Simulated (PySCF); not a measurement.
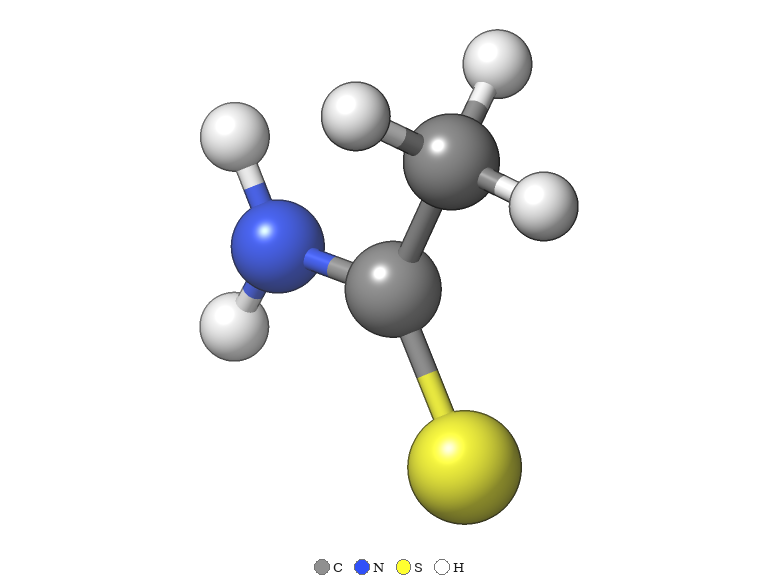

The geometry was computed by an optimisation with PBE0-D3(BJ)/def2-SVP. No frequency run is at hand to confirm it as a minimum. Level of theory: PBE0-D3(BJ)/def2-SVP, gas phase (PySCF 2.14.0).

Question: Estimate the rotational constants.

Answer: 9.728, 4.995, 3.371 GHz.

Run time: the PBE0-D3(BJ)/def2-SVP geometry optimisation behind this (9 atoms in its input) took 19 s on one thread of Arm Neoverse V1, with a peak memory of 0.36 GiB. The host was shared with other jobs, which can slow a run.
